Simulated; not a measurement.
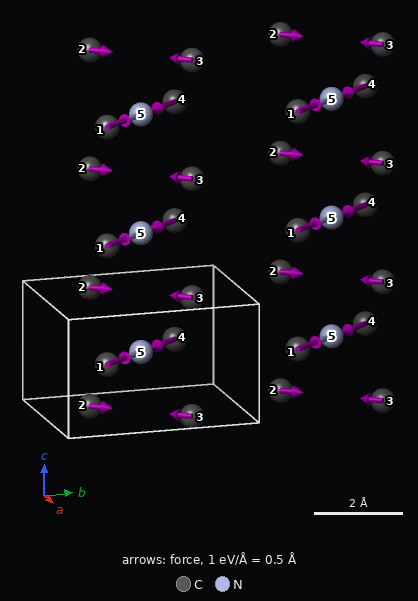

Starting geometry of a crystal of C4N (a generated structure, set up in Cmmm) (coarse preliminary run) with the computed forces as purple arrows. A ball-and-stick model of the cell of the calculation, repeated 1 × 2 × 3 with one cell outlined, seen slightly off an axis.

Theory: DFT PBE, scalar-relativistic, plane waves, PAW. Set-up: plane-wave cutoff 420 eV; k-point mesh 4 × 4 × 6; occupations gaussian; smearing width 0.1 eV; no spin polarisation; cell and atoms relaxed; force threshold 0.04 eV/Å; at most 70 steps.

**What follows when this structure is relaxed?**

It isn't relaxed: the largest force vector, on C atoms, is 2.25 eV/Å. Measured relative to the changing cell, the final displacements run against the starting forces (cosine between the two patterns −0.53). The largest moves relative to the cell, 1.75 Å, are those of C2 and C3. C2 goes along [−1 −1 0]. N stays in place. The volume changes by −12.4 %, with a = b 4.715 → 4.930 Å (+4.5 %), c 2.752 → 2.562 Å (−6.9 %), γ 100.4° → 57.8°. Near-neighbour distances that change, for instance: C2–C3 3.425 → 1.395 Å, C2–N5 1.898 → 3.837 Å, C1–C2 2.928 → 1.846 Å, C1–N5 1.686 → 1.252 Å. New near contacts form: C1–C2 (2.93 → 1.85 Å), C1–C3 (2.93 → 1.85 Å), C2–C3 (3.43 → 1.40 Å), C2–C4 (2.93 → 1.85 Å). The space group stays Cmmm (No. 65). After 29 accepted moves (36 points after the start) the energy has fallen by 2151 meV per atom. The largest force component goes from 2.3 to 0.0061 eV/Å. The pressure goes from −20.27 to 0.04 GPa. The line search rejected the trial steps at points 14, 28 of the run, counted from 0. At 5 points the geometry stayed and the basis and grid were re-selected for the new cell (energy shift of 15.5 meV per atom at most each time).

Limits of the set-up: the k-point mesh may be coarse for a cell with partly filled bands.

The PBE cell relaxation behind this (5 atoms in its input) needed 45 s on one thread of Intel Xeon Platinum 8488C (Sapphire Rapids), with a peak memory of 0.39 GiB. Command: `dft run input.yaml --threads 1 --pin off --max-ram 2560MiB --backend cpu --events-out ev --progress --plain --runs-dir out`. The host was shared with other jobs. The program was a development build.
